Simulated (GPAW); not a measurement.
# A Ti chain with an Al atom on top of one atom: relaxation, then transmission at several levels, part 3 of 3

How well does a Ti chain with an Al atom on top of one atom conduct once its atoms have relaxed, and how much do cheaper levels lose?

GPAW 26.7.0; GPAW LCAO, PAW setups; relaxation of the junction within the symmetry of its start, lead ends held (the session's first sound run).

So far, transmission at the Fermi level (one spin): step 3 (double-zeta polarised basis, PBE, GPAW) 1.25; step 4 (basis szp(dzp), PBE, GPAW) 1.39; step 5 (basis sz(dzp), PBE, GPAW) 1.51; step 6 (LDA) 0.915; step 7 (without the relaxation: geometry = "as built", PBE, GPAW) 3.36.

**10. Basis szp(dzp), temperature 30**

A smaller basis is cheaper in every inversion. Temperature enters only through the Fermi window.

This step: GPAW LCAO, PAW setups; Landauer transmission from Green's functions with principal layers (ASE), zero bias (GPAW 26.7.0).

run.py

```python
import json
import numpy as np
from ase import Atoms
from ase.transport.calculators import TransportCalculator
from gpaw import GPAW, FermiDirac
from gpaw.lcao.tools import get_lcao_hamiltonian
from scipy.linalg import eigh

# The junction with lead layers at both ends, along the third cell vector
device = Atoms(
    ['Ti', 'Ti', 'Ti', 'Ti', 'Ti', 'Ti', 'Ti', 'Ti', 'Ti', 'Al', 'Ti', 'Ti', 'Ti', 'Ti', 'Ti', 'Ti', 'Ti', 'Ti'],
    positions=[
        [4.50000, 4.50000, 1.15000],
        [4.50000, 4.50000, 3.45000],
        [4.50000, 4.50000, 5.75000],
        [4.50000, 4.50000, 8.05000],
        [4.50000, 4.50000, 10.35000],
        [4.50000, 4.50000, 12.65000],
        [4.50000, 4.50000, 14.95000],
        [5.56598, 4.50000, 17.39616],
        [4.50797, 4.50000, 19.55000],
        [7.10962, 4.50000, 19.55000],
        [5.56598, 4.50000, 21.70384],
        [4.50000, 4.50000, 24.15000],
        [4.50000, 4.50000, 26.45000],
        [4.50000, 4.50000, 28.75000],
        [4.50000, 4.50000, 31.05000],
        [4.50000, 4.50000, 33.35000],
        [4.50000, 4.50000, 35.65000],
        [4.50000, 4.50000, 37.95000]],
    cell=[[9.0, 0.0, 0.0], [0.0, 9.0, 0.0], [0.0, 0.0, 39.1]],
    pbc=True)

# One principal layer of the lead: the first 5 atoms of the device
lead = Atoms(
    ['Ti', 'Ti', 'Ti', 'Ti', 'Ti'],
    positions=[
        [4.50000, 4.50000, 1.15000],
        [4.50000, 4.50000, 3.45000],
        [4.50000, 4.50000, 5.75000],
        [4.50000, 4.50000, 8.05000],
        [4.50000, 4.50000, 10.35000]],
    cell=[[9.0, 0.0, 0.0], [0.0, 9.0, 0.0], [0.0, 0.0, 11.5]],
    pbc=True)

settings = dict(mode='lcao', basis='szp(dzp)', xc='PBE', h=0.2,
                occupations=FermiDirac(0.1), maxiter=250,
                mixer=dict(beta=0.1, nmaxold=8, weight=100.0),
                convergence=dict(density=0.0001))
energies = np.arange(-2, 2 + 1e-9, 0.025)
eta = 0.0001
n1, n2 = 1, 1
# k and -k transmit alike, so half of the mesh across the current serves
mesh = [(i, j) for i in range(n1) for j in range(n2) if (i, j) <= (-i % n1, -j % n2)]
weights = np.array([1 if (i, j) == (-i % n1, -j % n2) else 2 for i, j in mesh]) / (n1 * n2)


def ground_state(atoms, size, txt):
    atoms.calc = GPAW(kpts={'size': size, 'gamma': True}, symmetry={'tolerance': 1e-3}, txt=txt, **settings)
    atoms.get_potential_energy()
    return atoms.calc.get_fermi_level()


def blocks(atoms, fermi, points, nz, cells):
    """H - E_F S and S between cell 0 and the cells above it, at each point across the current."""
    kz = np.arange(nz) / nz
    calc = atoms.calc.fixed_density(kpts=[(*k, z) for k in points for z in kz], symmetry='off', txt=None)
    H, S = get_lcao_hamiltonian(calc)
    H = (H - fermi * S).reshape(len(H), len(points), nz, *S.shape[1:])
    S = S.reshape(H.shape[1:])
    phases = [np.exp(-2j * np.pi * kz * R) / nz for R in cells]
    return [(np.einsum('skzij,z->ksij', H, p), np.einsum('kzij,z->kij', S, p)) for p in phases]


def pair(a, b):
    return np.block([[a, b], [b.T.conj(), a]])


def count_channels(h, s, cells, nk=240):
    """Half the number of times that the lead's bands cross each energy, unfolded to its shortest repeat."""
    b = len(h) // cells
    bands = []
    for k in (np.arange(nk + 1) + 0.5) / nk:
        hk, sk = h[:b, :b].copy(), s[:b, :b].copy()
        for R in range(1, cells):
            phase, block = np.exp(2j * np.pi * k * R), slice(R * b, (R + 1) * b)
            hk += h[:b, block] * phase + (h[:b, block] * phase).T.conj()
            sk += s[:b, block] * phase + (s[:b, block] * phase).T.conj()
        w, u = eigh(sk)
        x = u[:, w > 1e-5] / w[w > 1e-5]**0.5  # drop near-dependent combinations
        bands.append(np.r_[eigh(x.T.conj() @ hk @ x, eigvals_only=True), [1e9] * (w <= 1e-5).sum()])
    below = np.array(bands)[:, :, None] < energies
    return (below[1:] != below[:-1]).sum((0, 1)) / 2


fermi_lead = ground_state(lead, (1, 1, 10), 'lead.txt')
fermi_device = ground_state(device, (1, 1, 2), 'device.txt')
T, channels, eigen, tail, misfit, shifts = [], [], [], 0.0, 0.0, []
for first in range(0, len(mesh), 342):
    points = [(i / n1, j / n2) for i, j in mesh[first:first + 342]]
    (H0k, S0k), (H1k, S1k), (H2k, _) = blocks(lead, fermi_lead, points, 5, range(3))
    [(Hk, Sk)] = blocks(device, fermi_device, points, 2, [0])
    tail = max(tail, abs(H2k).max())
    for H0, S0, H1, S1, H, S in zip(H0k, S0k, H1k, S1k, Hk, Sk):
        n = len(S0)
        # Shift the lead onto the potential of the device's first layer
        shift = ((H[:, 0, 0] - H0[:, 0, 0]) / S0[0, 0]).real.mean()
        shifts.append(shift)
        misfit = max(misfit, abs(H[:, :n, :n] - H0 - shift * S0).max())
        Tk, Ck, Ek = [], [], []
        for s in range(len(H)):
            t = s % len(H0)  # a lead without moments serves both spins
            h1, s1 = pair(H0[t] + shift * S0, H1[t] + shift * S1), pair(S0, S1)
            leads = dict(h1=h1, s1=s1, energies=energies, eta=eta, eta1=eta, eta2=eta)
            calc = TransportCalculator(h=H[s], s=S, eigenchannels=3, **leads)
            Tk.append(calc.get_transmission())
            Ek.append(np.sort(calc.eigenchannels_ne, axis=0)[::-1])
            Ck.append(count_channels(h1, s1, 10))
        T.append(Tk)
        channels.append(Ck)
        eigen.append(Ek)
T, channels = np.array(T), np.array(channels)
mean, open_channels = np.einsum('kse,k->se', T, weights), np.einsum('kse,k->se', channels, weights)

print(f'basis functions: device {len(S)}, principal layer {n}')
print(f'Fermi level: lead {fermi_lead:.4f} eV, device {fermi_device:.4f} eV; lead shifted by {np.mean(shifts):.4f} eV')
print(f'largest coupling past the next layer {tail:.2e} eV, largest misfit of the first layer {misfit:.3f} eV')
print('  E-E_F (eV)   ' + 'T (one spin)  channels')
for e, t, c in zip(energies, mean.T, open_channels.T):
    print(f'{e:10.3f}  ', *[f'{x:11.4e}' for x in t], *[f'{x:9.4f}' for x in c])

kT = 8.617333e-5 * 30
fine = np.linspace(energies[0], energies[-1], 4001)
both = np.exp(np.interp(fine, energies, np.log(np.maximum(mean.sum(0) * 2 / len(mean), 1e-30))))
fermi = lambda mu: 1 / (1 + np.exp(np.clip((fine - mu) / kT, -200, 200)))
slope = fermi(0) * (1 - fermi(0)) / kT
G = np.trapezoid(both * slope, fine) / 2
seebeck = -np.trapezoid(both * slope * fine, fine) / (2 * G * 30) * 1e6
print(f'conductance at 30 K: {G:.5g} G0 a cell; thermopower {seebeck:.4g} uV/K')
bias = [0.1, 0.2, 0.5, 1.0, 1.5, 2.0]
current = [38.74 * np.trapezoid(both * (fermi(V / 2) - fermi(-V / 2)), fine) for V in bias]
for V, I in zip(bias, current):
    print(f'current from the zero-bias T(E) at {V} V: {I:.5g} uA')
zero = abs(energies).argmin()
json.dump(dict(energies=energies.tolist(), T=mean.tolist(), channels=open_channels.tolist(), G=G, seebeck=seebeck,
               bias=bias, current=current, tail=tail, misfit=misfit, shift=np.mean(shifts), n_device=len(S), n_lead=n,
               fermi=[fermi_lead, fermi_device], energy=device.get_potential_energy(),
               moments=device.get_magnetic_moments().tolist(), mesh=mesh, weights=weights.tolist(),
               T_k=T[:, :, zero].tolist(), eigen=np.array(eigen[0]).tolist()), open('result.json', 'w'))
```

Command:

```console
$ OMP_NUM_THREADS=1 OPENBLAS_NUM_THREADS=1 python run.py
```

Output:

```text
basis functions: device 281, principal layer 80
Fermi level: lead -1.8839 eV, device -1.8899 eV; lead shifted by 0.0052 eV
largest coupling past the next layer 2.02e-07 eV, largest misfit of the first layer 0.036 eV
  E-E_F (eV)   T (one spin)  [channel counts left out]
    -2.000    3.4347e-01
    -1.975    3.4004e-01
    -1.950    3.3417e-01
    -1.925    3.2588e-01
    -1.900    3.1524e-01
    -1.875    3.0236e-01
    -1.850    2.8741e-01
    -1.825    2.7059e-01
    -1.800    2.5216e-01
    -1.775    2.3237e-01
    -1.750    2.1153e-01
    -1.725    1.8995e-01
    -1.700    1.6796e-01
    -1.675    1.4591e-01
    -1.650    1.2415e-01
    -1.625    1.0304e-01
[...]
1.825    3.7460e-01
     1.850    3.9334e-01
     1.875    4.7962e-01
     1.900    7.3645e-01
     1.925    8.3006e-01
     1.950    2.2574e-01
     1.975    2.4261e-01
     2.000    3.4305e-01
conductance at 30 K: 1.3849 G0 a cell; thermopower 2.246 uV/K
current from the zero-bias T(E) at 0.1 V: 10.279 uA
current from the zero-bias T(E) at 0.2 V: 19.882 uA
current from the zero-bias T(E) at 0.5 V: 53.883 uA
current from the zero-bias T(E) at 1.0 V: 129.74 uA
current from the zero-bias T(E) at 1.5 V: 211.49 uA
current from the zero-bias T(E) at 2.0 V: 265.44 uA
```

Elapsed: 2.2 min, on 1 thread of Arm Neoverse V2, shared host; peak memory 1.4 GiB.

Numbers from this step:

| Property | Result |
| --- | --- |
| conductance | 1.385 G₀ |
| thermopower | 2.246 μV/K |
| largest coupling past the next principal layer | 2.02e-7 eV |
| largest misfit of the first principal layer | 0.03618 eV |
| shift that aligns the lead | 0.005214 eV |
| basis functions of the junction | 281 |
| basis functions of a principal layer | 80 |
| transmission at the Fermi level (one spin) | 1.393 |

One spin. Transmission, zone mean against energy, zero at the Fermi level:

```csv
energy (eV),"transmission, zone mean"
-2.0000,0.343
-1.7500,0.212
-1.5000,0.0202
-1.2500,0.129
-1.0000,0.579
-0.7500,1.24
-0.6750,2.05
-0.5000,1.94
-0.3250,2.02
-0.2500,1.12
0.0000,1.39
0.2500,1.95
0.5000,2.65
0.6500,2.53
0.7500,2.15
1.0000,1.08
1.2500,0.499
1.5000,0.536
1.7500,0.609
2.0000,0.343
```

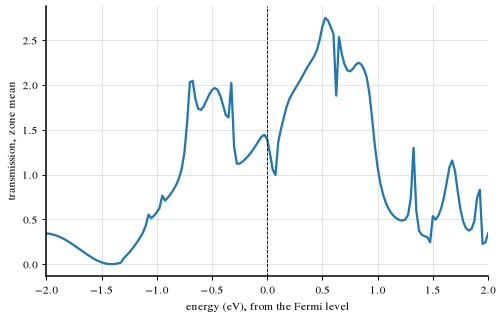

Transmission, zone mean, plotted against energy.

Not self-consistent under bias; the bias window is split evenly. The current through one cell, from the zero-bias transmission by bias:

```csv
bias (V),"current through one cell, from the zero-bias transmission (μA)"
0.100,10.3
0.200,19.9
0.500,53.9
1.000,130
1.500,211
2.000,265
```

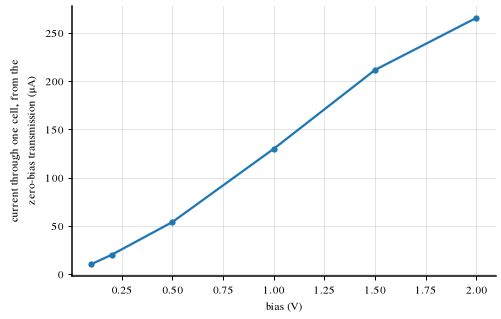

Current through one cell, from the zero-bias transmission, plotted against bias.

The transmission of the three most open eigenchannels by energy, zero at the Fermi level:

```csv
energy (eV),channel 1,channel 2,channel 3
-2.0000,0.343,5.4e-7,0
-1.7500,0.212,5.7e-7,0
-1.5000,0.0202,4.6e-7,0
-1.2500,0.123,0.00623,1.9e-5
-1.0000,0.534,0.0314,0.00795
-0.7500,0.840,0.277,0.105
-0.5000,0.979,0.748,0.166
-0.2500,0.941,0.172,0.00806
0.0000,0.838,0.273,0.171
0.2500,0.731,0.515,0.316
0.5000,0.748,0.701,0.664
0.7500,0.925,0.690,0.532
1.0000,0.480,0.372,0.199
1.2500,0.253,0.142,0.0902
1.5000,0.282,0.254,3.6e-7
1.7500,0.419,0.190,1.7e-6
2.0000,0.315,0.0279,2.6e-6
```

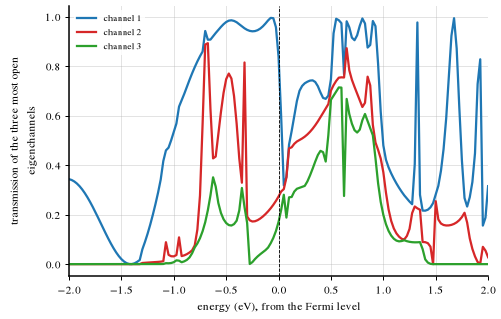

Transmission of the three most open eigenchannels, plotted against energy.

With these changes, and at 30 K in place of 300 K, the conductance is 1.38 G₀ against 1.23 in the dzp run; T at the Fermi level, which temperature doesn't enter, is 1.39 against 1.25.

**11. Results**

* conductance: 1.23 G₀
* transmission at the Fermi level, mean of the spins: 1.25

What this shows: In the dzp basis the junction conducts 1.23 G₀ at 300 K, with T = 1.25 a spin at the Fermi level; the szp basis reaches that conductance within 10 %. Relaxation moved atoms by up to 1.1 Å and took the conductance from 3.37 to 1.23 G₀, as a ratio a larger change than the step from dzp to the minimal basis. At the Fermi level the three most open eigenchannels pass 0.75, 0.20 and 0.15. Measured against the first run (dzp), the nearest curve is that of dzp-LDA (r.m.s. 0.16) and the farthest that of asbuilt (1.5). Over the compared runs wall time goes from 98 s (sz) to 279 s (asbuilt), on a shared host. The leads kept an estimated spacing and the cell its length, so the junction may be under some tension or compression. The geometry comes from the orbital basis, which tends to overbind, and kept the symmetry of the start, so a structure of lower symmetry may lie lower. The run had no spin polarisation, so a magnetic state, which chains and small molecules with open shells often have, wasn't tested. An evenly spaced straight chain is an idealisation: free chains tend to dimerise, zigzag or, where a band edge lies near the Fermi level, turn magnetic. The currents use the zero-bias T(E) throughout, which holds only while the bias is small against the distance to the nearest feature. The thermopower isn't quoted: it samples T(E) farther from the Fermi level than the conductance does, and the energy grid wasn't tested for it.

[Logs are printed without paths, hosts, clocks, repeated set-up lines and the standing remarks that a program may print on its own settings, such as how far it seeks lower states.]

[Hosts, paths, dates, database ids (printed as entryN), source tags and the programs' standing remarks are cut or masked in the printed files.]
